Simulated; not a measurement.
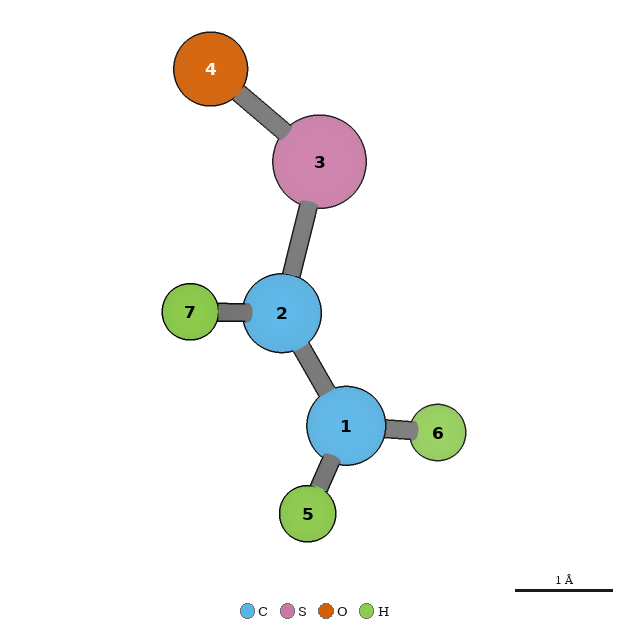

Orthographic view with a scale bar. State: charge −1, singlet. The geometry was computed by an optimisation with PBE0-D4/def2-TZVPD. No frequency run is at hand to confirm it as a minimum.

Give an XYZ file in the frame of the picture: x to the right, y up, z towards the viewer, origin at the mean of the atomic positions.

```xyz
7
C2H3OS
C    0.49  -1.12  -0.04
C   -0.18   0.05   0.09
S    0.21   1.63  -0.47
O   -0.92   2.59  -0.04
H    0.09  -2.03   0.39
H    1.44  -1.19  -0.56
H   -1.13   0.07   0.63
```

Cost: the PBE0-D4/def2-TZVPD relaxation behind this (7 atoms in its input) took 23 s of wall time on 2 threads of Arm Neoverse V2. The host was shared, and the program was a development build.
